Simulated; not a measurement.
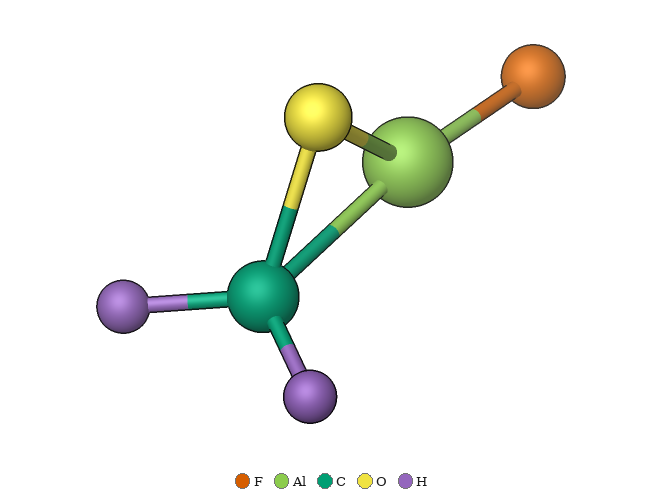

The picture shows the input geometry.

Input:

```yaml
crystal:
  periodic: [false, false, false]
  atoms:
    - {symbol: F, position_ang: [-0.391796, -2.590736, 0.634582]}
    - {symbol: Al, position_ang: [-0.190299, -1.024519, 0.215913]}
    - {symbol: C, position_ang: [0.331959, 0.748363, -0.049716]}
    - {symbol: O, position_ang: [-0.897659, 0.191062, -0.720311]}
    - {symbol: H, position_ang: [1.093151, 1.053655, -0.767309]}
    - {symbol: H, position_ang: [0.096743, 1.558074, 0.640641]}
basis:
  gaussian: {orbitals: "6-31G*"}
hamiltonian: {xc: {name: PBE}, dispersion: d4}
md: {timestep: 0.5 fs, n_steps: 20, ensemble: nve, temperature: 500, initial_velocities: maxwell_boltzmann, seed: 236}
```

Command:

```sh
dft run in.yaml --threads 2 --pin off --events-out ev --progress --plain --max-ram 4352MiB
```

What the program printed (its end):

```
mean field -12420.68786250 eV, -456.4518599024 hartree, gradient 2.1e-5 eV, S^2 0.000000; 1 other end points of the search recorded, 0 dependent functions left out
the calculation of the forces begins
reference -12420.68790416 eV, -456.4518614334 hartree; 19, 19 occupied and 49, 49 virtual orbitals, 718 factors
md step    20: t =    10.00 fs  T =   365.7 K  F+E_penalty+E_count = -12420.77606204 eV  E_kin = 0.189102 eV  conserved = -12420.58695962 eV  (26 SCF iters, 3 dispersion substeps)
Total energy: -12420.77610370 eV, -456.4551027065 hartree
Atom 0 at    -0.408760    -2.588995     0.629111 Å, force    -0.405594    -1.738315     0.345323 eV/Å
Atom 1 at    -0.167235    -1.053782     0.231175 Å, force     0.468039     1.950952    -0.268721 eV/Å
Atom 2 at     0.287290     0.778319    -0.082882 Å, force     0.957511     0.152419     1.060635 eV/Å
Atom 3 at    -0.887491     0.213796    -0.717191 Å, force    -0.853440    -0.314759    -0.541138 eV/Å
Atom 4 at     1.128728     1.041238    -0.726216 Å, force     0.149405     0.068472    -0.536555 eV/Å
Atom 5 at     0.134404     1.603190     0.639817 Å, force    -0.315920    -0.118770    -0.059545 eV/Å
Dipole moment:     0.227179    -0.085185     0.169124 e Å
```

Self-consistency was reached.

Time and hardware: the run behind this (6 atoms in its input) took 15 s of wall time on 2 threads of Arm Neoverse V2. The host was shared, and the program was a development build.
